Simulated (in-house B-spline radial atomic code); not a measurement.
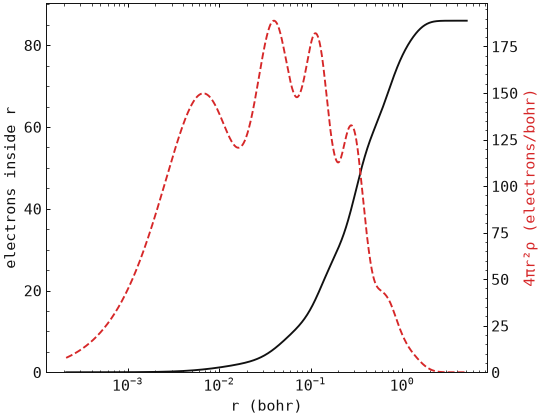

Am⁹⁺ (Z = 95, 86 electrons); electrons: [Xe] 4f14 5d10 5f3 6s2 6p3 (high spin). The calculation used an in-house B-spline radial code at this level: scalar-relativistic (spin-free one-electron X2C) CAM-B3LYP, spin-polarised, spherical density, exact exchange averaged over the configuration, Fermi nucleus, basis-set limit. Radial functions and radii carry no picture-change correction.

```
Z = 95
electrons = 86.0
configuration = [Xe] 4f14 5d10 5f3 6s2 6p3
hamiltonian = x2c
method = camb3lyp
spin_polarised = True
nucleus = fermi
rms_radius = 5.9048
mass_number = 243
atomic_mass = 243.061379889
speed_of_light = 137.035999084
exact_exchange = averaged over the configuration
```

The run was one of a batch (task.json lists them), launched with:
```bash
python run_scf.py task.json out
```

The plot shows the number of electrons inside radius r (solid) and the radial density 4πr²ρ (dashed).

Read the plot.

Answer. The count levels off at 86 electrons. Half of them lie within 0.301 bohr, 90 % within 1.00 bohr and 99 % within 1.84 bohr. The radial density has minima at 0.016, 0.070 and 0.20 bohr, where the count stands at 2.0, 10.8 and 30.3; these part the shells that the density resolves.

The calculation behind this took 3.1 s of wall time on one thread (processor not recorded).
